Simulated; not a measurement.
BPH6: several calculations on one system

## 1. Relaxation

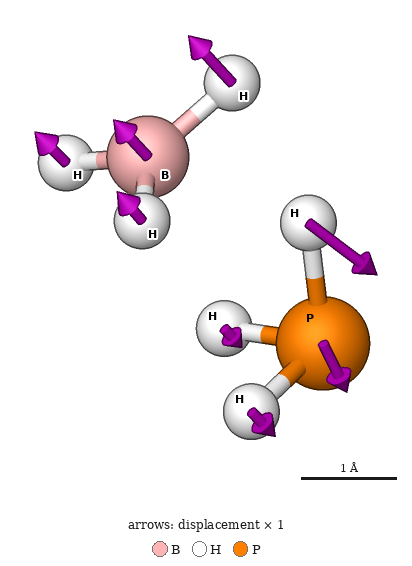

A relaxation of BPH$_{6}$. The starting structure is drawn; purple arrows show the displacements, at their true length. The two geometries are superimposed by the best rigid fit.

Style: ball-and-stick. Shown from a free direction.

The run was meant to prepare an end point of a later path (reaction) calculation, from a guessed geometry; whether the relaxed structure still is that end point isn't judged here.

Level of theory: RHF/6-31G*. Settings: no spin polarisation; force threshold 0.03 eV/Å; at most 50 steps.

> Atoms of which element are displaced furthest, and by how much?

Hydrogen: up to 1.00 Å, against 0.69 Å for phosphorus.

> What happened in the run?

The atom that moves furthest after the best rigid fit is an H atom (1.00 Å). Largest moves by element: H 1.00 Å, P 0.69 Å, B 0.62 Å. Some distances before and after: H–P 1.414 → 1.404 Å. The energy falls by 5.20 kcal/mol in 11 accepted moves (12 points after the start). The largest force component goes from 0.62 to 0.0046 eV/Å. The line search rejected the trial step at point 11 of the run, counted from 0. The forces were under the threshold at step 5 (counted from 0), but the run went on from there. Cost: 6.6 s on 1 thread of Arm Neoverse V1 (shared host), peak memory 0.09 GiB.

Limits of the set-up: Hartree-Fock leaves out electron correlation.

## 2. Relaxation

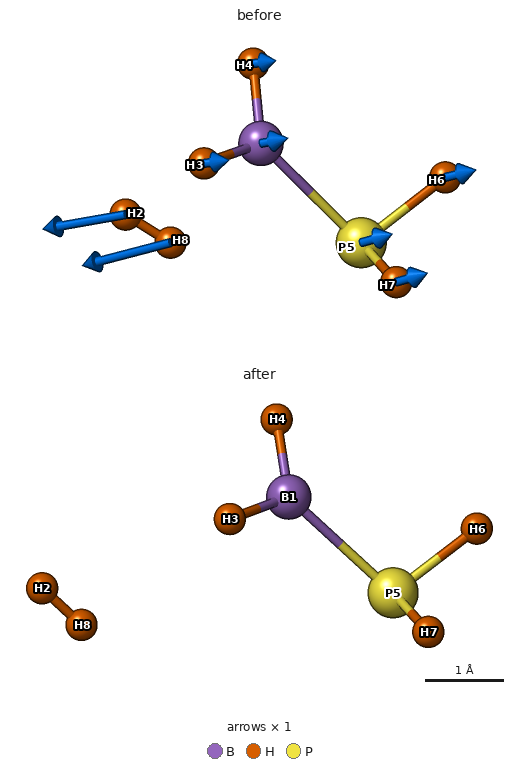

The structure of BPH$_{6}$ before (top) and after (bottom) a relaxation, at one scale. The blue arrows give the displacements, at their true length.

Style: ball-and-stick. Shown at a tilt.

The run was meant to prepare an end point of a later path (reaction) calculation, from a guessed geometry; whether the relaxed structure still is that end point isn't judged here.

Theory: RHF/6-31G*.

Input
```yaml
crystal:
  periodic: [false, false, false]
  atoms:
    - { symbol: B, position_ang: [0.112714, -0.570741, -0.201463] }
    - { symbol: H, position_ang: [-0.123161, 0.5071, 1.926921] }
    - { symbol: H, position_ang: [1.092619, 0.090842, -0.282241] }
    - { symbol: H, position_ang: [-0.93669, -0.128775, -0.534383] }
    - { symbol: P, position_ang: [0.196173, -2.324632, 0.556488] }
    - { symbol: H, position_ang: [-0.70132, -3.003963, -0.278921] }
    - { symbol: H, position_ang: [1.386713, -2.809466, 0.000398] }
    - { symbol: H, position_ang: [-0.130048, -0.182766, 2.055502] }
basis:
  gaussian: { orbitals: "6-31G*" }
hamiltonian:
  xc: hf
relax:
  f_tol: 0.03
  max_steps: 50
output:
  orbitals: {}
```

Run as
```bash
dft run input.yaml --threads 1 --pin off --max-ram 2048MiB --backend cpu --events-out ev --progress --plain --runs-dir out
```

What changed between the two?

The energy falls by 0.251 eV in 11 accepted moves (12 points after the start). Largest force component: 1.3 eV/Å at the start, 0.0042 eV/Å at the end. The line search rejected the trial step at point 9 of the run, counted from 0. The forces were under the threshold at step 8 (counted from 0), but the run went on from there. H8 moves most after the best rigid fit: 1.37 Å. By element the largest moves are H 1.37 Å, P 0.50 Å, B 0.42 Å. Among the contacts that change: H2–H8 0.702 → 0.730 Å, B1–P5 1.912 → 1.903 Å. Bond angles that change, for instance: B1–P5–H6 100.4° → 103.0°.

Limits of the set-up: the start holds two separate molecules, 2.3 Å apart at their closest, whose relative position is a soft coordinate and is computed without a dispersion correction; Hartree-Fock leaves out electron correlation.

## 3. Path

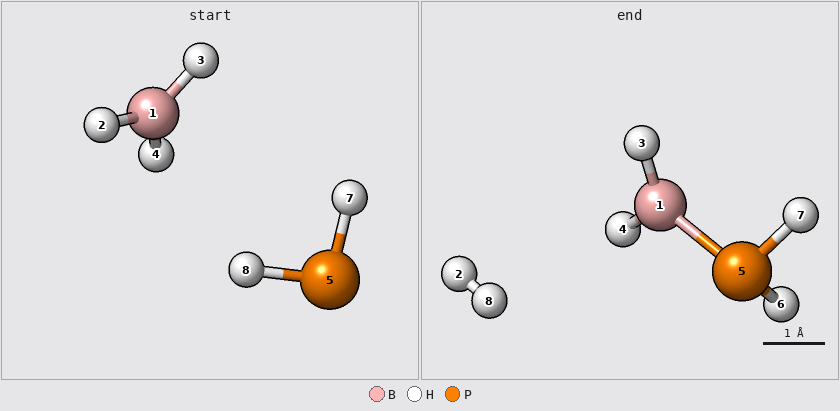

The two relaxed end points of a path for BPH₆, made up at the start of BH3 and PH₃. A ball-and-stick model, seen from a free direction.

Computed with RHF/6-31G*.

Run with 5 movable images; climbing image; force threshold 0.05 eV/Å; iteration limit 60.

Start:
```xyz
8

B    -0.0298    0.8000   -0.1462
H    -0.0530    1.2560    0.9510
H     1.0090    0.6349   -0.6992
H    -1.0458    0.5121   -0.6915
P     0.2278   -3.3960    1.1990
H    -0.5517   -3.0973    0.0713
H     1.4300   -2.9122    0.6615
H    -0.0896   -2.2200    1.8963
```

End:
```xyz
8

B     0.1967   -0.8594   -0.5108
H    -0.4589    1.3693    2.7805
H     1.1561   -0.1605   -0.5241
H    -0.8607   -0.4173   -0.8200
P     0.3176   -2.6232    0.1926
H    -0.5557   -3.3478   -0.6252
H     1.5362   -3.0818   -0.3182
H    -0.4342    0.6984    3.0675
```

**What barrier does the band find between them, and by what path?**

The highest point, image 3, lies 39.0 kcal/mol above the start and 34.5 kcal/mol above the end; the end is at +4.5 kcal/mol relative to the start. Breaking: B1–H2 (1.19 → 1.26 at the top → 4.03 Å), P5–H8 (1.40 → 1.78 at the top → 4.46 Å). Forming: B1–P5 (4.41 → 2.17 at the top → 1.90 Å), H2–H8 (3.60 → 1.09 at the top → 0.73 Å). The band converged in 20 iterations, with a climbing image at the top. At the top, the vibrational analysis gives one imaginary mode (1377i cm⁻¹), as a transition state must have.

Energies of the converged images:

| image | path (Å) | E (kcal/mol) |
| --- | --- | --- |
| 0 | 0.00 | 0.0 |
| 1 | 1.00 | 0.3 |
| 2 | 2.01 | 5.0 |
| 3 | 3.02 | 39.0 |
| 4 | 4.26 | 12.3 |
| 5 | 5.50 | 5.1 |
| 6 | 6.74 | 4.5 |

The geometry at the top of the path:

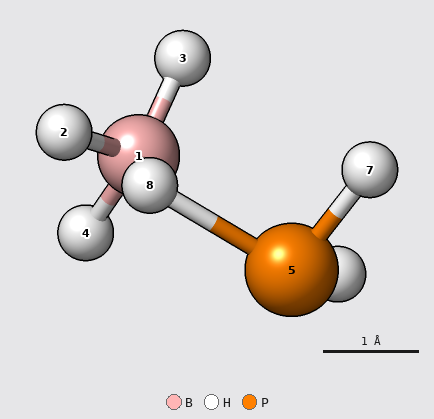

Limits of the set-up: the start holds two separate molecules, 3.6 Å apart at their closest, whose relative position is a soft coordinate and is computed without a dispersion correction; Hartree-Fock leaves out electron correlation.

The run took 45 s on 1 thread of Arm Neoverse V1, on a shared host, peak memory 0.089 GiB.
